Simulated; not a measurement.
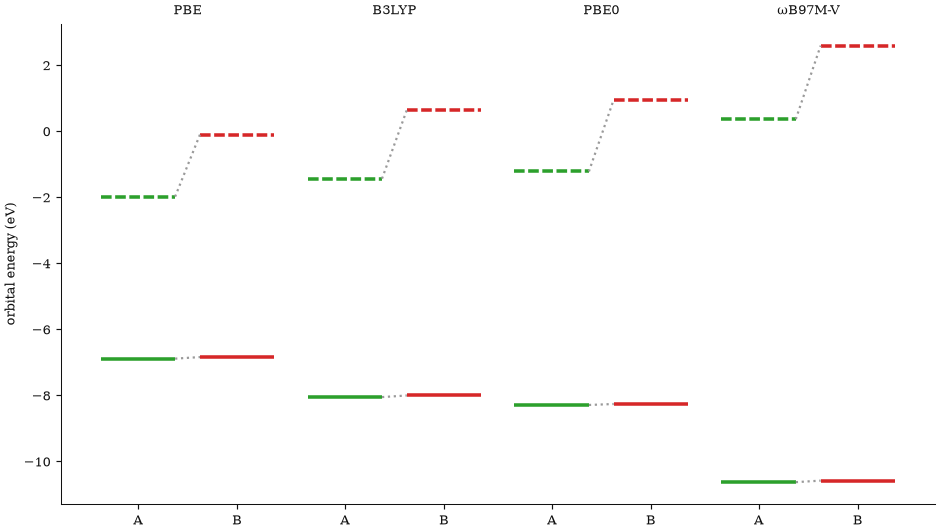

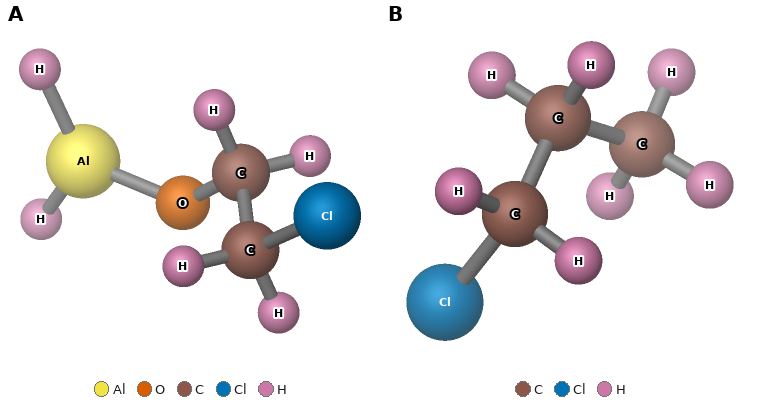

One change: A, C₂H₆AlClO (SMILES [AlH2][O]CCCl), becomes B, C₃H₇Cl (SMILES CCCCl). AlH₂O (bound through O) on C is replaced by CH₃. HOMO (solid) and LUMO (dashed) computed in def2-TZVPP at PBE0-D4/def2-TZVP geometries, both minima by their frequencies, gas phase. Empty levels above zero depend strongly on the basis.

What does the change do to HOMO and LUMO?

Answer. PBE: the HOMO rises by 0.05 eV, the LUMO rises by 1.88 eV, and the separation goes from 4.91 to 6.74 eV. B3LYP: the HOMO rises by 0.05 eV, the LUMO rises by 2.08 eV, and the separation goes from 6.61 to 8.65 eV. PBE0: the HOMO rises by 0.03 eV, the LUMO rises by 2.18 eV, and the separation goes from 7.07 to 9.22 eV. ωB97M-V: the HOMO rises by 0.05 eV, the LUMO rises by 2.23 eV, and the separation goes from 10.99 to 13.17 eV.

Do the functionals agree on the effect?

Answer. They agree on the direction for both levels; the HOMO shift lies between 0.03 and 0.05 eV and the LUMO shift between 1.88 and 2.23 eV, while the separations themselves differ by up to 6.4 eV between functionals.

Known limits of this run: one conformer of each flexible molecule.
